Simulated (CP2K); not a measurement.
# C2H6BFO (SMILES COB(C)F): GFN2-xTB

What is the energy change on altering one bond length of C2H6BFO at GFN2-xTB? 

The calculation is run with CP2K 2026.2.

7 further runs of the same task are left out: 3 that didn't finish, 4 set aside as unsound or not needed. Runs told in other sessions of the task aren't counted.

## 1. The molecule

C2H6BFO has 11 atoms, charge 0, and is taken as a singlet. SMILES: `COB(C)F`. The shape is that of a PBE0-D4/def2-TZVP optimisation. This is one conformer, not always the lowest.

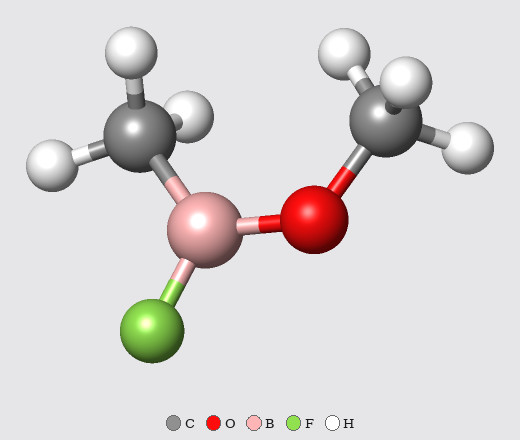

Viewed from a chosen angle; carbon grey, oxygen red, boron pink, fluorine green, hydrogen white.

## 2. The energy at GFN2-xTB

Contents of molecule.pdb:

```
HETATM    1 C    MOL A   1      -1.364   0.711   0.538  1.00  0.00           C
HETATM    2 O    MOL A   1      -0.241   1.228  -0.135  1.00  0.00           O
HETATM    3 B    MOL A   1       0.819   0.483  -0.509  1.00  0.00           B
HETATM    4 C    MOL A   1       0.993  -1.058  -0.271  1.00  0.00           C
HETATM    5 F    MOL A   1       1.779   1.165  -1.136  1.00  0.00           F
HETATM    6 H    MOL A   1      -1.458   1.207   1.507  1.00  0.00           H
HETATM    7 H    MOL A   1      -2.259   0.924  -0.050  1.00  0.00           H
HETATM    8 H    MOL A   1      -1.294  -0.368   0.698  1.00  0.00           H
HETATM    9 H    MOL A   1       0.948  -1.307   0.794  1.00  0.00           H
HETATM   10 H    MOL A   1       1.947  -1.413  -0.660  1.00  0.00           H
HETATM   11 H    MOL A   1       0.196  -1.630  -0.756  1.00  0.00           H
END
```

Contents of job.inp:

```
&FORCE_EVAL
    METHOD QUICKSTEP
    &DFT
        &QS
            METHOD XTB
            EPS_DEFAULT 1.0E-10
            &XTB
                GFN_TYPE TBLITE
                &TBLITE
                    METHOD GFN2
                &END TBLITE
                CHECK_ATOMIC_CHARGES F
            &END XTB
        &END QS
        # isolated system
        &POISSON
            PERIODIC NONE
            POISSON_SOLVER ANALYTIC
        &END POISSON
        &SCF
            SCF_GUESS ATOMIC
            EPS_SCF 1.0E-07
            MAX_SCF 150
            ADDED_MOS 8
            &DIAGONALIZATION
                ALGORITHM STANDARD
            &END DIAGONALIZATION
            &MIXING
                METHOD DIRECT_P_MIXING
                ALPHA 0.4
            &END MIXING
            &SMEAR ON
                METHOD FERMI_DIRAC
                ELECTRONIC_TEMPERATURE [K] 300
            &END SMEAR
        &END SCF
        # extra output
        &PRINT
            &MOMENTS
                PERIODIC F
                REFERENCE COM
                MAX_MOMENT 1
            &END MOMENTS
            &MO ON
                ENERGIES T
                OCCUPATION_NUMBERS T
                NDIGITS 6
                &EACH
                    QS_SCF 0
                &END EACH
                ADD_LAST NUMERIC
            &END MO
            &HIRSHFELD OFF
            &END HIRSHFELD
        &END PRINT
    &END DFT
    # atoms, cell and kinds
    &SUBSYS
        # box in angstrom
        &CELL
            ABC 12.2 10.9 10.6
            PERIODIC NONE
        &END CELL
        &TOPOLOGY
            COORD_FILE_NAME molecule.pdb
            COORD_FILE_FORMAT PDB
            CONN_FILE_FORMAT OFF
            &CENTER_COORDINATES
            &END CENTER_COORDINATES
        &END TOPOLOGY
    &END SUBSYS
&END FORCE_EVAL

&GLOBAL
    PROJECT job
    RUN_TYPE ENERGY
    PRINT_LEVEL MEDIUM
&END GLOBAL
```

Launch:

```
OMP_NUM_THREADS=1 cp2k.psmp -i job.inp -o job.out
```

Log, shortened:

```text
CP2K| version string:                                       CP2K version 2026.2
[...]
 GLOBAL| Method name                                                        CP2K
[...]
 GLOBAL| Run type                                                         ENERGY
[...]
                             - Atoms:                                         11
[...]
                             - Spherical basis functions:                     26
[...]
 Number of electrons:                                                         30
[...]
  *** SCF run converged in    16 steps ***
[...]
  Fermi energy:                                                -0.21546209787826
[...]
 TB_DIPOLE| Moment [Debye]         -2.04877718      -1.70877577       1.38914788
 TB_DIPOLE| Derivative [a.u.]       0.00000000       0.00000000       0.00000000
[...]
 ENERGY| Total FORCE_EVAL ( QS ) energy [hartree]            -17.456291943344816
[...]
```

Wall time 0.24 s (1 thread of Arm Neoverse V2, shared host).

## 3. The distorted shape

Contents of molecule.pdb:

```
HETATM    1 C    MOL A   1      -2.212   1.307   0.837  1.00  0.00           C
HETATM    2 O    MOL A   1      -1.089   1.824   0.164  1.00  0.00           O
HETATM    3 B    MOL A   1       0.819   0.483  -0.509  1.00  0.00           B
HETATM    4 C    MOL A   1       0.993  -1.058  -0.271  1.00  0.00           C
HETATM    5 F    MOL A   1       1.779   1.165  -1.136  1.00  0.00           F
HETATM    6 H    MOL A   1      -2.306   1.803   1.806  1.00  0.00           H
HETATM    7 H    MOL A   1      -3.107   1.520   0.249  1.00  0.00           H
HETATM    8 H    MOL A   1      -2.142   0.228   0.997  1.00  0.00           H
HETATM    9 H    MOL A   1       0.948  -1.307   0.794  1.00  0.00           H
HETATM   10 H    MOL A   1       1.947  -1.413  -0.660  1.00  0.00           H
HETATM   11 H    MOL A   1       0.196  -1.630  -0.756  1.00  0.00           H
END
```

Contents of qs.inp:

```
&FORCE_EVAL
  METHOD Quickstep
  &DFT
    &QS
      METHOD XTB
      EPS_DEFAULT 1.0E-10
      &XTB
        GFN_TYPE TBLITE
        &TBLITE
          METHOD GFN2
        &END TBLITE
        CHECK_ATOMIC_CHARGES F
      &END XTB
    &END QS
    &POISSON
      PERIODIC NONE
      POISSON_SOLVER ANALYTIC
    &END POISSON
    &SCF
      SCF_GUESS ATOMIC
      EPS_SCF 1.0E-07
      MAX_SCF 150
      ADDED_MOS 8
      &DIAGONALIZATION
        ALGORITHM STANDARD
      &END DIAGONALIZATION
      &MIXING
        METHOD DIRECT_P_MIXING
        ALPHA 0.4
      &END MIXING
      &SMEAR ON
        METHOD FERMI_DIRAC
        ELECTRONIC_TEMPERATURE [K] 300
      &END SMEAR
    &END SCF
    # extra output
    &PRINT
      &MOMENTS
        PERIODIC F
        REFERENCE COM
        MAX_MOMENT 1
      &END MOMENTS
      &MO ON
        ENERGIES T
        OCCUPATION_NUMBERS T
        NDIGITS 6
        &EACH
          QS_SCF 0
        &END EACH
        ADD_LAST NUMERIC
      &END MO
      &HIRSHFELD OFF
      &END HIRSHFELD
    &END PRINT
  &END DFT
  # structure
  &SUBSYS
    &CELL
      ABC 13.1 11.5 10.9
      PERIODIC NONE
    &END CELL
    &TOPOLOGY
      COORD_FILE_NAME molecule.pdb
      COORD_FILE_FORMAT PDB
      CONN_FILE_FORMAT OFF
      &CENTER_COORDINATES
      &END CENTER_COORDINATES
    &END TOPOLOGY
  &END SUBSYS
&END FORCE_EVAL

&GLOBAL
  PROJECT qs
  RUN_TYPE ENERGY
  PRINT_LEVEL MEDIUM
&END GLOBAL
```

Launch:

```
OMP_NUM_THREADS=1 cp2k.psmp qs.inp > qs.out
```

Log, shortened:

```text
CP2K| version string:                                       CP2K version 2026.2
[...]
 GLOBAL| Method name                                                        CP2K
[...]
 GLOBAL| Run type                                                         ENERGY
[...]
                             - Atoms:                                         11
[...]
                             - Spherical basis functions:                     26
[...]
 Number of electrons:                                                         30
[...]
  *** SCF run converged in    39 steps ***
[...]
  Fermi energy:                                                -0.33693089735138
[...]
 TB_DIPOLE| Moment [Debye]          1.44915623      -4.24658215       0.15925939
 TB_DIPOLE| Derivative [a.u.]       0.00000000       0.00000000       0.00000000
[...]
 ENERGY| Total FORCE_EVAL ( QS ) energy [hartree]            -17.291356980571219
[...]
```

Run time: 0.26 s. Hardware: 1 thread of Arm Neoverse V2, shared host.

## 4. What came out

At GFN2-xTB:

| quantity | value |
| --- | --- |
| first shape: total energy | -17.45629 Eh |
| first shape: dipole moment (from atomic charges alone) | 3.01 D |
| first shape: HOMO energy | -11.55 eV |
| first shape: LUMO energy | -4.97 eV |
| first shape: HOMO–LUMO gap | 6.58 eV |
| first shape: dispersion energy | -11.73 kJ/mol |
| distorted shape: total energy | -17.29136 Eh |
| distorted shape: dipole moment (from atomic charges alone) | 4.49 D |
| distorted shape: HOMO energy | -10.00 eV |
| distorted shape: LUMO energy | -8.34 eV |
| distorted shape: HOMO–LUMO gap | 1.66 eV |
| distorted shape: dispersion energy | -10.37 kJ/mol |
| energy change with the O2–B3 bond stretched from 1.349 to 2.427 Å | 4.488 eV |

With the O2–B3 bond stretched from 1.349 to 2.427 Å the energy rises by 4.49 eV (103 kcal/mol). The first shape isn't relaxed at this level, so the change isn't measured from a minimum. A restricted reference can't describe the breaking bond well at this length. The dipole (first shape) comes from point charges on the atoms alone, without atomic dipoles, so it is partial. The dipole (distorted shape) comes from point charges on the atoms alone, without atomic dipoles, so it is partial.
